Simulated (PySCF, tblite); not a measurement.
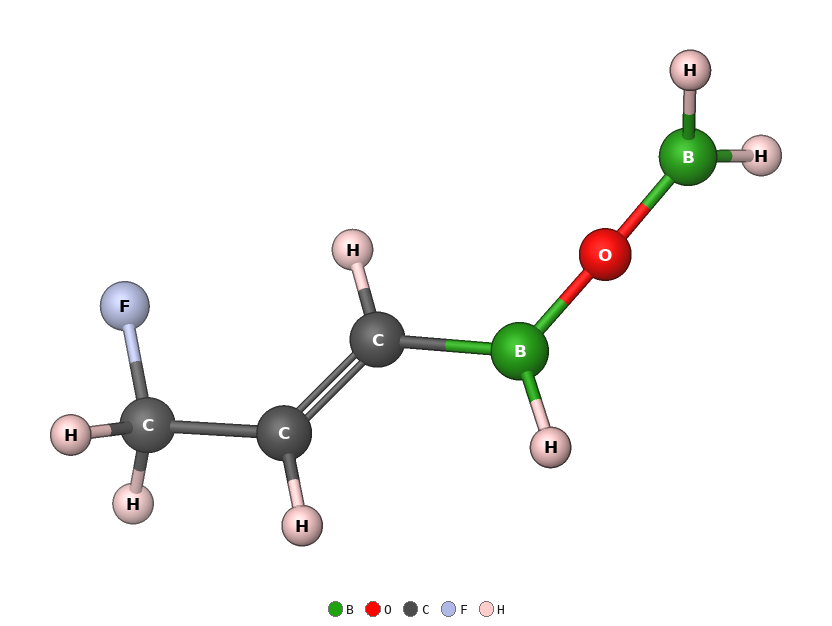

Rendered structure (ball-and-stick style).

The computed structure is the end point of a GFN2-xTB optimisation. A GFN2-xTB frequency run at this geometry shows a minimum.

Describe the molecule.

Formula C3H7B2FO. Its SMILES string is `BOB/C=C/CF`. It has no ring. Among its groups: alkene, C–F bond, B–H bond. Coordination: 2 B trigonal planar; 1 O linear; 2 C trigonal planar; 1 C tetrahedral.

More results for the same structure follow; atom numbers are the same in all pictures, views and colours differ.

Geometry

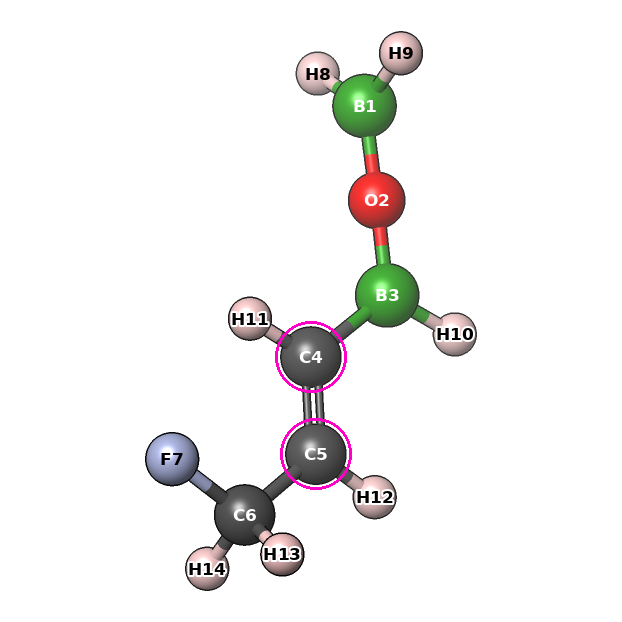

Distant atoms are faded towards the background colour. Circles mark the stereogenic atoms. A GFN2-xTB frequency run at this geometry shows a minimum.

> What are the Cahn–Ingold–Prelog descriptors?

C4=C5: E.

Quadrupole coupling

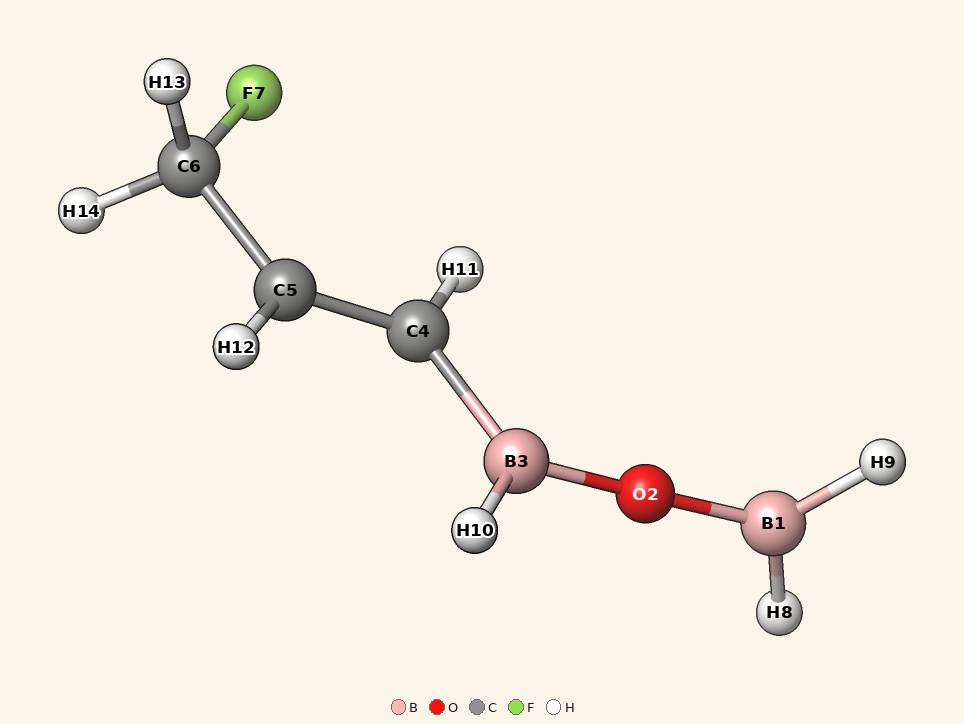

A GFN2-xTB frequency run at this geometry shows a minimum. Electric field gradients from the ground-state density, B3LYP/pcJ-1 (PySCF 2.14.0), non-relativistic apart from any core potentials.

Give the largest field-gradient component, the quadrupole coupling constant and the asymmetry for 11B at B1 (Q = 40.59 mb), 17O at O2 (Q = −25.6 mb), 11B at B3 (Q = 40.59 mb), 2H at H8 (Q = 2.86 mb), 2H at H9 (Q = 2.86 mb).

```
atom  V_zz (a.u.)  e²qQ/h (MHz)     η
  B1        0.440          4.20  0.46
  O2        0.742         −4.46  0.23
  B3        0.391          3.73  0.49
  H8        0.220         0.148  0.06
  H9        0.220         0.148  0.06
```

Spin–spin coupling

A GFN2-xTB frequency run at this geometry shows a minimum. Properties computed with B3LYP/pcJ-1 indirect spin-spin coupling, non-relativistic, gas phase (PySCF 2.14.0). Isotopes: 11B, 13C, 19F, 1H, 17O.

Give the spin–spin coupling constants of these pairs, with the number of bonds between them: B1/O2, B1/H9, B1/H8, O2/B3, B3/H10, B3/C5, F7/H13, B1/C4, B1/H10, B3/C6, F7/H12.

```tsv
pair	bonds apart	J (Hz)
B1, O2	1	−32.5
B1, H9	1	146.6
B1, H8	1	146.5
O2, B3	1	−34.7
B3, H10	1	145.9
B3, C5	2	6.6
F7, H13	2	52.9
B1, C4	3	0.6
B1, H10	3	1.6
B3, C6	3	7.1
F7, H12	3	22.9
```

Density functionals are unreliable for couplings to fluorine, so those rows may be far off.

Electronic properties

A GFN2-xTB frequency run at this geometry shows a minimum. Properties computed with CAM-B3LYP/def2-SVPD, gas phase (PySCF 2.14.0). Excitations: vertical, linear response.

> Estimate the lowest vertical singlet excitation.

5.87 eV.

> Give the HOMO energy (Kohn–Sham orbital) at this level.

−9.23 eV.

> What is the brightest of the 8 lowest singlets?

6.28 eV.

> Give the mean static polarisability at this level.

74.1 bohr³.

The geometry is semi-empirical. Around B such bond lengths and angles can be off by a tenth of an ångström or more and by several degrees, and values that hang on the shape move with them.

Wall times with 14 atoms in the input: TDDFT CAM-B3LYP/def2-SVPD in PySCF, 62 s; B3LYP/pcJ-1 indirect spin-spin coupling in PySCF, 90 s. They ran on one thread of Arm Neoverse N1. The times give a sense of scale, and aren't a controlled comparison. The hosts were shared with other jobs.
